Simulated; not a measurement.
```xyz
8

Si   -0.4931    0.1666    0.1998
N     1.1885    0.0776    0.1241
O    -1.2113   -0.9200   -0.7613
H    -0.9137   -0.9648   -1.6706
F    -0.8719    1.6596   -0.1683
F    -1.1250   -0.1017    1.6238
H     1.6722   -0.7904    0.2825
H     1.7541    0.8731    0.3700
```

The reactant side of a reaction path; geometry: PBE0-D4/def2-TZVP.

Theory: RKS PBE0-D4/def2-TZVPP.

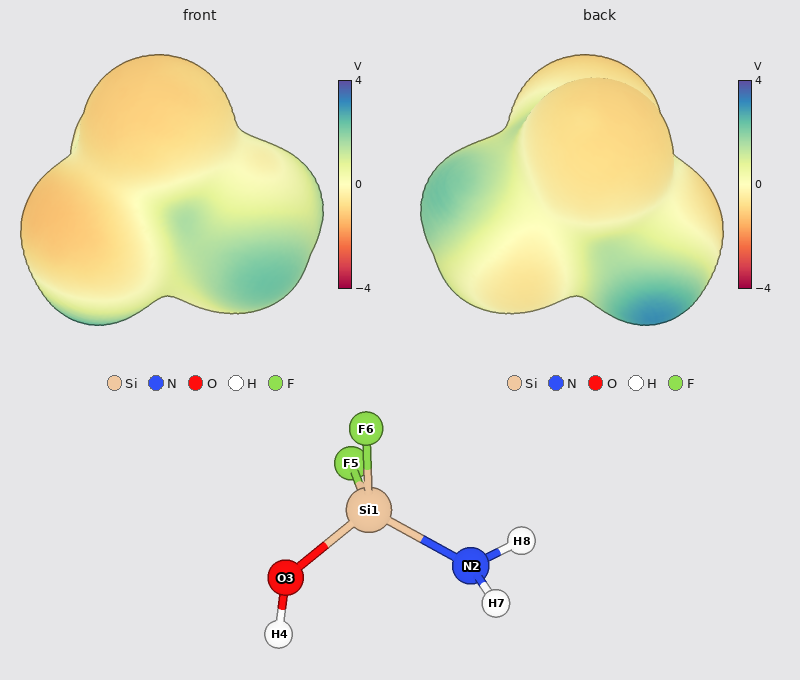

F$_{2}$H$_{3}$NOSi. The molecular electrostatic potential painted on the density surface at 0.002 e/bohr³, seen from the front and from behind; the colour scale runs from red (negative) to blue (positive). The bare structure is drawn below in the same view.

**Where is the surface potential most negative and most positive?**

The most negative region (about −1.2 V, or −28 kcal/mol for a unit charge) lies over O3, the most positive (about +2.9 V, or +67 kcal/mol for a unit charge) over H4. O3 is a likely acceptor of a hydrogen bond.

The PBE0-D4/def2-TZVPP run behind this (8 atoms in its input) needed 1.8 s (wall time) on 4 threads of Arm Neoverse V1. Command: `dft run in.yaml --threads 4 --pin off --events-out ev --progress --plain --max-ram 9574MiB`. The host was shared, so the time is rough. The program was a development build.
